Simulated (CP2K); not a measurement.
# Inner-shell spectrum of hydroxyethylene

Where do the core excitations of hydroxyethylene lie (C K and O K edges), and which settings decide that?

Method: linear-response TDDFT with core-valence separation, all-electron GAPW, in CP2K 2026.2.

### Step 1. Starting point

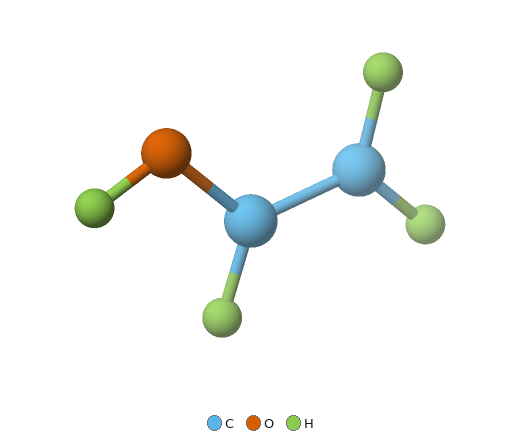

Start, viewed tilted; carbon blue, oxygen orange, hydrogen green.

Bond lengths: C1–C2 1.331 Å, C2–O3 1.365 Å, C1–H4 1.085 Å, C1–H5 1.084 Å, C2–H6 1.082 Å, O3–H7 0.973 Å. Angles: C1–C2–O3 121.7°, C1–C2–H6 123.8°, O3–C2–H6 114.5°, C2–C1–H4 120.7°, C2–C1–H5 121.1°, H4–C1–H5 118.2°, C2–O3–H7 108.2°.

### Step 2. Relaxing the start structure

The start structure is a rough guess, built from the bonding pattern.

Contents of run.inp:

```
&GLOBAL
  PROJECT mol
  RUN_TYPE GEO_OPT
  PRINT_LEVEL LOW
  PREFERRED_DIAG_LIBRARY SCALAPACK
&END GLOBAL
&MOTION
  &GEO_OPT
    OPTIMIZER BFGS
    MAX_ITER 60
    MAX_FORCE 6.0E-4
    MAX_DR 6.0E-3
    RMS_DR 3.0E-3
  &END GEO_OPT
&END MOTION
&FORCE_EVAL
  &DFT
    BASIS_SET_FILE_NAME BASIS_MOLOPT_UZH
    POTENTIAL_FILE_NAME POTENTIAL_UZH
    CHARGE 0
    &MGRID
      CUTOFF 320
      REL_CUTOFF 40
    &END MGRID
    &SCF
      EPS_SCF 1.0E-6
      MAX_SCF 60
    &END SCF
    &XC
      &XC_FUNCTIONAL PBE
      &END XC_FUNCTIONAL
    &END XC
  &END DFT
  &SUBSYS
    &CELL
      ABC 11 11 11
      PERIODIC XYZ
    &END CELL
    &TOPOLOGY
      &CENTER_COORDINATES
      &END CENTER_COORDINATES
    &END TOPOLOGY
    &COORD
      C     1.019300    0.120100   -0.180100
      C    -0.220000   -0.135100    0.234300
      O    -1.311800    0.248100   -0.489200
      H     1.194100    0.644900   -1.113500
      H     1.879800   -0.188700    0.402200
      H    -0.451500   -0.654000    1.155400
      H    -2.109900   -0.035300   -0.009200
    &END COORD
    &KIND C
      BASIS_SET TZV2P-MOLOPT-PBE-GTH-q4
      POTENTIAL GTH-PBE-q4
    &END KIND
    &KIND O
      BASIS_SET TZV2P-MOLOPT-PBE-GTH-q6
      POTENTIAL GTH-PBE-q6
    &END KIND
    &KIND H
      BASIS_SET TZV2P-MOLOPT-PBE-GTH-q1
      POTENTIAL GTH-PBE-q1
    &END KIND
  &END SUBSYS
&END FORCE_EVAL
```

Command:

```sh
$ OMP_NUM_THREADS=2 cp2k.psmp -i run.inp -o run.out
```

Numbers of over 12 decimals in the logs are rounded to 6 here.

The log of the run:

```text
 [... set-up and first SCF ...]
    15 DIIS/Diag.  0.63E-06    0.8     0.00000047       -29.7495317320 -2.59E-12
  *** SCF run converged in    15 steps ***
  Electronic density on regular grids:        -17.9999999942        0.0000000058
  Core density on regular grids:               17.9999999989       -0.0000000011
  Total charge density on r-space grids:        0.0000000048
  Total charge density g-space grids:           0.0000000048
  Overlap energy of the core charge distribution:               2.10911e-06
[...]
Total charge density on r-space grids:        0.0000000904
  Total charge density g-space grids:           0.0000000904
  Overlap energy of the core charge distribution:               1.862e-06
  Self energy of the core charge distribution:                -73.830313
  Core Hamiltonian energy:                                     22.160860
  Hartree energy:                                              30.300151
  Exchange-correlation energy:                                 -8.381100
  Total energy:                                               -29.750400
 ENERGY| Total FORCE_EVAL ( QS ) energy [hartree]            -29.750400
```

The job ended after 2 min (2 threads of Arm Neoverse V1, shared host; peak memory 0.73 GiB).

The optimisation converged. Bond lengths (Å): C1–C2 1.336, C2–O3 1.381, C–H 1.087 to 1.093, O–H 0.971.

### Step 3. C K edge, PBEh(45%), aug-cc-pVTZ

One atom of each bonding pattern is excited: C1 (bonded to C and 2 H) and C2 (bonded to C, O and H).

Contents of run.inp:

```
&GLOBAL
  PROJECT mol
  RUN_TYPE ENERGY
  PRINT_LEVEL LOW
  PREFERRED_DIAG_LIBRARY SCALAPACK
&END GLOBAL
&FORCE_EVAL
  &DFT
    BASIS_SET_FILE_NAME EMSL_BASIS_SETS
    POTENTIAL_FILE_NAME POTENTIAL
    AUTO_BASIS RI_XAS MEDIUM
    CHARGE 0
    &MGRID
      CUTOFF 300
      REL_CUTOFF 50
      NGRIDS 5
    &END MGRID
    &QS
      METHOD GAPW
    &END QS
    &POISSON
      PERIODIC NONE
      PSOLVER WAVELET
    &END POISSON
    &SCF
      SCF_GUESS ATOMIC
      EPS_SCF 1.0E-07
      MAX_SCF 60
    &END SCF
    &XC
      &XC_FUNCTIONAL
        &HYB_GGA_XC_PBEH
          _BETA 0.45
        &END HYB_GGA_XC_PBEH
      &END XC_FUNCTIONAL
      &HF
        FRACTION 0.45
        &MEMORY
          MAX_MEMORY 4800
        &END MEMORY
      &END HF
    &END XC
    &XAS_TDP
      &DONOR_STATES
        DEFINE_EXCITED BY_INDEX
        ATOM_LIST 1 2
        STATE_TYPES 1s 1s
        N_SEARCH 3
        LOCALIZE
      &END DONOR_STATES
      TAMM_DANCOFF T
      N_EXCITED 30
      GRID C 150 200
      &KERNEL
        RI_REGION 3
        &XC_FUNCTIONAL
          &HYB_GGA_XC_PBEH
            _BETA 0.45
          &END HYB_GGA_XC_PBEH
        &END XC_FUNCTIONAL
        &EXACT_EXCHANGE
          FRACTION 0.45
        &END EXACT_EXCHANGE
      &END KERNEL
    &END XAS_TDP
    &LOCALIZE
    &END LOCALIZE
  &END DFT
  &SUBSYS
    &CELL
      ABC 12 12 12
      PERIODIC NONE
    &END CELL
    &TOPOLOGY
      &CENTER_COORDINATES
      &END CENTER_COORDINATES
    &END TOPOLOGY
    &COORD
      C     1.026564    0.116810   -0.171827
      C    -0.224348   -0.130122    0.226580
      O    -1.323885    0.259078   -0.512997
      H     1.237941    0.640072   -1.102960
      H     1.857164   -0.212703    0.446253
      H    -0.446083   -0.655265    1.158956
      H    -2.127352   -0.017870   -0.044005
    &END COORD
    &KIND C
      BASIS_SET aug-cc-pVTZ
      POTENTIAL ALL
    &END KIND
    &KIND O
      BASIS_SET aug-cc-pVTZ
      POTENTIAL ALL
    &END KIND
    &KIND H
      BASIS_SET aug-cc-pVTZ
      POTENTIAL ALL
    &END KIND
  &END SUBSYS
&END FORCE_EVAL
```

The log of the run:

```text
[banner, memory and clock lines left out]
 [... set-up lines ...]
 [... banner ...]
 TOTAL NUMBERS AND MAXIMUM NUMBERS
  Total number of            - Atomic kinds:                                   3
                             - Atoms:                                          7
                             - Shell sets:                                    75
                             - Shells:                                        78
                             - Primitive Cartesian functions:                110
                             - Cartesian basis functions:                    265
                             - Spherical basis functions:                    230
  Maximum angular momentum of the orbital basis functions:                     3
 SCF PARAMETERS         Density guess:                                    ATOMIC
                        max_scf:                                              60
                        max_scf_history:                                       0
                        max_diis:                                              4
                        eps_scf:                                        1.00E-07
                        eps_scf_history:                                0.00E+00
                        eps_diis:                                       1.00E-01
                        eps_eigval:                                     1.00E-05
                        level_shift [a.u.]:                             0.000000
                        Mixing method:                           DIRECT_P_MIXING
                        No outer SCF
 Extrapolation method: initial_guess
 Number of electrons:                                                         24
 Number of occupied orbitals:                                                 12
 Number of molecular orbitals:                                                12
 Number of orbital functions:                                                230
 Number of independent orbital functions:                                    230
 SCF WAVEFUNCTION OPTIMIZATION
  Step     Update method      Time    Convergence         Total energy    Change
     1 P_Mix/Diag. 0.40E+00   20.9     0.20314921      -154.2093713711 -1.54E+02
     2 P_Mix/Diag. 0.40E+00    3.5     0.15051891      -153.9071290538  3.02E-01
     3 P_Mix/Diag. 0.40E+00    3.5     0.10324829      -153.7862366335  1.21E-01
     4 P_Mix/Diag. 0.40E+00    3.5     0.06761681      -153.7377160066  4.85E-02
     5 DIIS/Diag.  0.63E-02    3.5     0.04749246      -153.7175952335  2.01E-02
     6 DIIS/Diag.  0.24E-02    3.5     0.00081105      -153.7007822963  1.68E-02
     7 DIIS/Diag.  0.12E-02    3.5     0.00073097      -153.7007913064 -9.01E-06
     8 DIIS/Diag.  0.16E-02    3.5     0.00096550      -153.7007914027 -9.63E-08
     9 DIIS/Diag.  0.13E-03    3.6     0.00008182      -153.7007948031 -3.40E-06
    10 DIIS/Diag.  0.44E-04    3.6     0.00001064      -153.7007948381 -3.50E-08
    11 DIIS/Diag.  0.21E-04    3.6     0.00000404      -153.7007948398 -1.70E-09
    12 DIIS/Diag.  0.10E-04    3.5     0.00000136      -153.7007948400 -2.09E-10
    13 DIIS/Diag.  0.19E-05    3.5     0.00000085      -153.7007948400 -3.25E-11
    14 DIIS/Diag.  0.70E-06    3.5     0.00000011      -153.7007948400 -4.46E-12
    15 DIIS/Diag.  0.37E-06    3.5     0.00000006      -153.7007948400 -4.55E-13
  *** SCF run converged in    15 steps ***
  Electronic density on regular grids:        -18.4187601775        5.5812398225
  Core density on regular grids:               24.0000000000       -0.0000000000
  Hard and soft densities (Lebedev):         -144.9636229950     -139.3823835210
  Total Rho_soft + Rho1_hard - Rho1_soft      -23.9999996515
  Total charge density (r-space):               0.0000003485
  Total Rho_soft + Rho0_soft (g-space):         0.0000002518
  Overlap energy of the core charge distribution:               7.16104e-06
  Self energy of the core charge distribution:               -136.777509
  Core Hamiltonian energy:                                    -19.169933
  Hartree energy:                                              46.364517
  Exchange-correlation energy:                                 -5.068005
  Hartree-Fock Exchange energy:                                -8.982183
  GAPW| Exc from hard and soft atomic rho1:                    -6.665353
  GAPW| local Eh = 1 center integrals:                        -23.402336
  Total energy:                                              -153.700795
  !===========================================================================!
  !                              XAS TDP                                      !
  !    Starting TDDFPT driven X-rays absorption spectroscopy calculations     !
  !===========================================================================!
  # Create and initialize the XAS_TDP environment
 LOCALIZE| The spread relative to a set of orbitals is computed
 LOCALIZE| Orbitals to be localized: Those with index between          1 and        3
 LOCALIZE| Spread defined by the Berry phase operator
 LOCALIZE| Optimal unitary transformation generated by Jacobi algorithm
  XAS_TDP| Reference calculation: Restricted Closed-Shell Kohn-Sham
  XAS_TDP| Tamm-Dancoff Approximation (TDA): On
  XAS_TDP| Transition Dipole Representation: VELOCITY
  XAS_TDP| EPS_PGF_XAS: 1.0E-05 (= EPS_PGF_ORB)
  XAS_TDP| EPS_FILTER: 1.0E-10
  XAS_TDP| Radial Grid(s) Info: Kind,  na,  nr
                                   C, 150, 200
  XAS_TDP| RI Region's Radius:  3.00 Ang
  XAS_TDP| XC Kernel Functional(s) used for the kernel:
 [... set-up lines ...]
  XAS_TDP| Exact Exchange Kernel: Yes
  EXACT_EXCHANGE| Scale: 0.450
  EXACT_EXCHANGE| Potential : Coulomb
  EXACT_EXCHANGE| EPS_SCREENING: 1.0E-08
  XAS_TDP| Overlap matrix occupation:  1.00
  # Localizing core orbitals for better identification
    Spread Functional     sum_in -w_i ln(|z_in|^2)    sum_in w_i(1-|z_in|^2)
                          sum_in w_i(1-|z_in|^2)/n
    Initial Spread (Berry) :                 0.2514029635        0.2511160474
                                             0.0837053491
    Localization by iterative Jacobi rotation
    Localization  for spin   1 converged in      1 iterations
    Spread Functional     sum_in -w_i ln(|z_in|^2)    sum_in w_i(1-|z_in|^2)
                          sum_in w_i(1-|z_in|^2)/n
    Total Spread (Berry) :                   0.2507317953        0.2504465785
                                             0.0834821928
  # Diagonalize localized MOs wrt the KS matrix in the subspace of each excited
    atom for better donor state identification.
  # Assign the relevant subset of the    3  lowest energy MOs to excited atoms
                    Associated    Associated        Distance to   MO spread (Ang^2)
  Spin  MO index    atom index     atom kind    MO center (Ang)   -w_i ln(|z_ij|^2)
     1         2             2             C          1.412E-04           2.760E-02
     1         3             1             C          5.085E-06           2.762E-02
  # Integrating the xc kernel on the atomic grids ...
      Excited atom, natoms in RI_REGION:
                 1                    6
                 2                    7
  # Computing the RI 3-center Coulomb integrals ...
  # Computing the RI 3-center Exchange integrals for batch    1(/   1) of 2 atoms of kind: C
  # Start of calculations for donor state of type 1s for atom   1 of kind C
    The following localized MO(s) have been associated with the donor state(s)
    based on the overlap with the components of a minimal STO basis:
                                             Spin   MO index     overlap(sum)
                                                1          3          1.00990
    The next best overlap for spin 1 is 0.00000 for MO with index    1
    Mulliken population analysis retricted to the associated MO(s) yields:
                                                  Spin  MO index     charge
                                                     1         3      1.012
    Calculations done:
    First singlet XAS excitation energy (eV):                280.916712
  # Start of calculations for donor state of type 1s for atom   2 of kind C
    The following localized MO(s) have been associated with the donor state(s)
    based on the overlap with the components of a minimal STO basis:
                                             Spin   MO index     overlap(sum)
                                                1          2          1.01104
    The next best overlap for spin 1 is 0.00000 for MO with index    1
    Mulliken population analysis retricted to the associated MO(s) yields:
                                                  Spin  MO index     charge
                                                     1         2      1.013
    Calculations done:
    First singlet XAS excitation energy (eV):                282.429907
  !===========================================================================!
  !     End of TDDFPT driven X-rays absorption spectroscopy calculations      !
  !===========================================================================!
 ENERGY| Total FORCE_EVAL ( QS ) energy [hartree]           -153.700795
```

Run time: 85 s. Hardware: 2 threads; peak memory 2.8 GiB; 2.5 min of CPU time.

230 basis functions. The leading line of an atom is its first one with 35 % of the strongest within 2.5 eV of its lowest line over the strength cut. The first lines with a strength over 0.0015, states within 0.01 eV together:

```tsv
atom	energy (eV)	states	strength, one atom
C1 (bonded to C and 2 H)	280.92	1	0.0464
	283.26	1	0.0053
	283.76	1	0.0060
	284.11	1	0.0106
	284.77	1	0.0052
	284.79	1	0.0047
	285.42	1	0.0021
C2 (bonded to C, O and H)	282.43	1	0.0628
	284.68	1	0.0181
	285.97	1	0.0067
	286.83	1	0.0029
	286.93	1	0.0104
	287.39	1	0.0053
	287.44	1	0.0055
```

On this uncorrected scale the thresholds (GW2X ionisation energy less its shift, from the run below) lie at C1 285.3 and C2 287.4 eV; lines above them are discretised continuum.

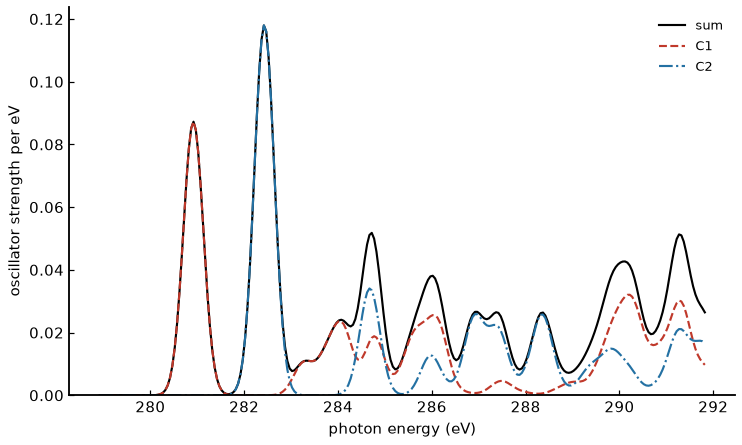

The C K spectrum of all atoms, Gaussian full width 0.5 eV.

### Step 4. GW2X correction, C K edge

Changed: GW2X switched on. The orbitals of the earlier run with this functional and basis are copied in, so most of the SCF is skipped.

Edit run.inp of step 3 so:

```diff
@@ -25,3 +25,3 @@
     &SCF
-      SCF_GUESS ATOMIC
+      SCF_GUESS RESTART
       EPS_SCF 1.0E-07
@@ -64,2 +64,4 @@
       &END KERNEL
+      &GW2X
+      &END GW2X
     &END XAS_TDP
```

The log of the run:

```text
 [... SCF ...]
 Total energy:                                              -153.700795
 [...]
  # Start of calculations for donor state of type 1s for atom   1 of kind C
    The following localized MO(s) have been associated with the donor state(s)
    based on the overlap with the components of a minimal STO basis:
                                             Spin   MO index     overlap(sum)
                                                1          3          1.00990
    The next best overlap for spin 1 is 0.00000 for MO with index    1
    Mulliken population analysis retricted to the associated MO(s) yields:
                                                  Spin  MO index     charge
                                                     1         3      1.012
    - GW2X correction for donor MO with spin  1 and MO index    3:
                             iteration                convergence (eV)
                                     1                       12.140524
                                     2                        2.222420
                                     3                        0.028798
                                     4                        0.000004
      Final GW2X shift for this donor MO (eV):   4.690302
    Calculations done:
    First singlet XAS excitation energy (eV):                285.607008
    Ionization potentials for XPS (GW2X):                    289.955240
  # Start of calculations for donor state of type 1s for atom   2 of kind C
    The following localized MO(s) have been associated with the donor state(s)
    based on the overlap with the components of a minimal STO basis:
                                             Spin   MO index     overlap(sum)
                                                1          2          1.01104
    The next best overlap for spin 1 is 0.00000 for MO with index    1
    Mulliken population analysis retricted to the associated MO(s) yields:
                                                  Spin  MO index     charge
                                                     1         2      1.013
    - GW2X correction for donor MO with spin  1 and MO index    2:
                             iteration                convergence (eV)
                                     1                       12.112978
                                     2                        2.098232
                                     3                        0.024586
                                     4                        0.000003
      Final GW2X shift for this donor MO (eV):   4.841637
    Calculations done:
    First singlet XAS excitation energy (eV):                287.271546
    Ionization potentials for XPS (GW2X):                    292.243180
  !===========================================================================!
  !     End of TDDFPT driven X-rays absorption spectroscopy calculations      !
  !===========================================================================!
 ENERGY| Total FORCE_EVAL ( QS ) energy [hartree]           -152.945662
```

It took 41 s on 2 threads; peak memory 3.2 GiB; 72 s of CPU time.

The closing ENERGY line (-152.946 Ha) differs from the SCF total energy (-153.701 Ha); it is printed after the GW2X step and isn't used here.

Against PBEh(45%) in aug-cc-pVTZ, the leading lines move by +4.69 eV (C1, to 285.61) and +4.84 eV (C2, to 287.27).

```tsv
atom	GW2X shift (eV)	core ionisation energy (eV)	leading line (eV)	term value (eV)
C1	4.69	289.96	285.61	4.35
C2	4.84	292.24	287.27	4.97
```

[end of part 1 of 3]

[Banner, clock and machine lines of the logs are left out without a mark of their own.]

[Logs are printed without paths, hosts, clocks, repeated set-up lines and the standing remarks that a program may print on its own settings, such as how far it seeks lower states.]

[Hosts, paths, dates, database ids (printed as entryN), source tags and the programs' standing remarks are cut or masked in the printed files.]
